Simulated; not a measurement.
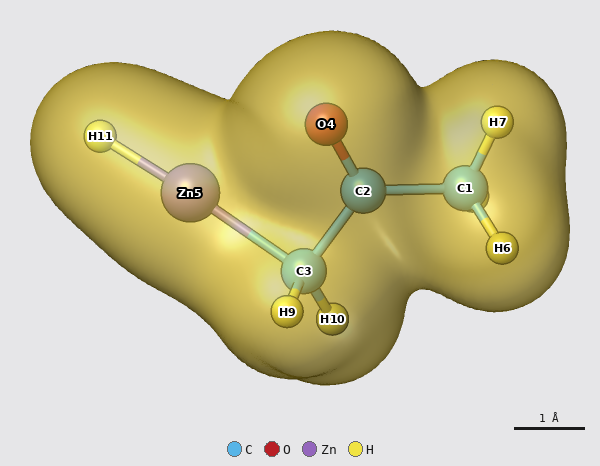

Figure. C3H6OZn. Isosurface of the total electron density at 0.05 e/Å³ (yellow), seen across its widest extent.

Geometry: PBE-D3(BJ)/def2-SVP.

Method: isolated molecule in a Gaussian basis; Kohn-Sham density functional theory, functional PBE0.

The calculation's input:

```
crystal:
  periodic: [false, false, false]
  atoms:
    - symbol: C
      position_ang: [-0.059301, 0.898425, 0.171773]
    - symbol: C
      position_ang: [-0.026023, -0.604638, 0.328297]
    - symbol: C
      position_ang: [-1.182538, -1.439683, -0.096366]
    - symbol: O
      position_ang: [0.951364, -1.173473, 0.849432]
    - symbol: Zn
      position_ang: [-0.887219, -2.790125, 1.339806]
    - symbol: H
      position_ang: [-0.180823, 1.170491, -0.897233]
    - symbol: H
      position_ang: [0.862996, 1.351491, 0.578779]
    - symbol: H
      position_ang: [-0.944633, 1.310230, 0.700535]
    - symbol: H
      position_ang: [-0.895946, -2.004075, -1.011991]
    - symbol: H
      position_ang: [-2.131355, -0.905189, -0.289597]
    - symbol: H
      position_ang: [-0.735924, -3.862344, 2.442775]
basis:
  gaussian:
    orbitals: def2-TZVPD
output: {forces: true, orbitals: {seedname: orbitals}}
hamiltonian:
  xc: pbe0
```

Command:

```sh
dft run input.yaml --threads 2 --pin off --max-ram 4350MiB --events-out events.jsonl --progress --plain --runs-dir runs
```

What does this surface tell about the bonding?

Answer. At this value the surface is in one piece. It bridges the sampled C–O (1.25 Å), C–C (1.49 Å), C–Zn (1.99 Å) and C–H (1.11 Å) contacts, where the density stays above the isovalue. On the grid the lowest density along these lines, outside the cores, is 2.6 e/Å³ (C–O, 1.25 Å), 1.8 e/Å³ (C–C, 1.49 Å), 0.68 e/Å³ (C–Zn, 1.99 Å) and 1.8 e/Å³ (C–H, 1.11 Å).

Cost: the run behind this (11 atoms in its input) took 13 s on 2 threads of Arm Neoverse V1. The host was shared with other jobs. The program was a development build.
